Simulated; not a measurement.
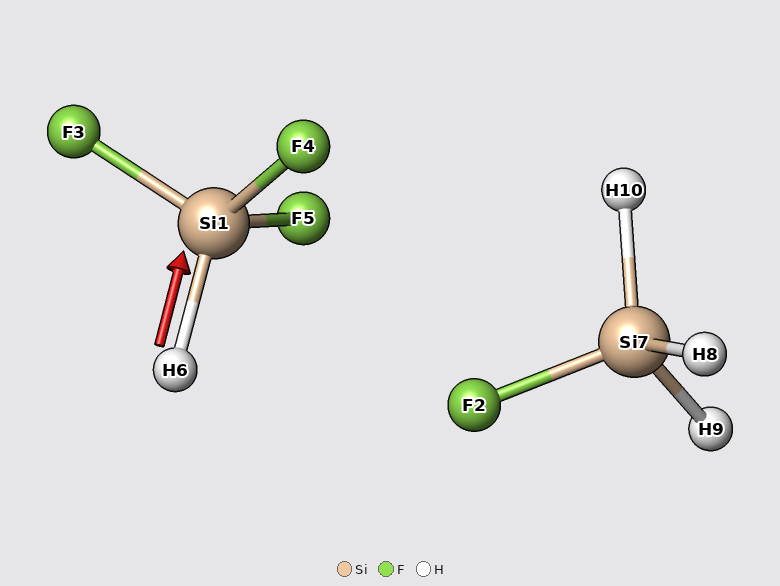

The arrows show one normal mode. Harmonic vibrations computed with RKS PBE0-D4/def2-TZVP at a stationary point of the same level.

### Describe the motion.

Mostly Si–H stretching.

### At what wavenumber does it lie?

2376 cm⁻¹; it is mode 24 of 24 counted from the lowest.

A run of the PBE0-D4/def2-TZVP vibrational analysis behind this (10 atoms in its input) needed 90 s on 8 threads of Arm Neoverse V1. The host was shared with other jobs. The program was a development build.
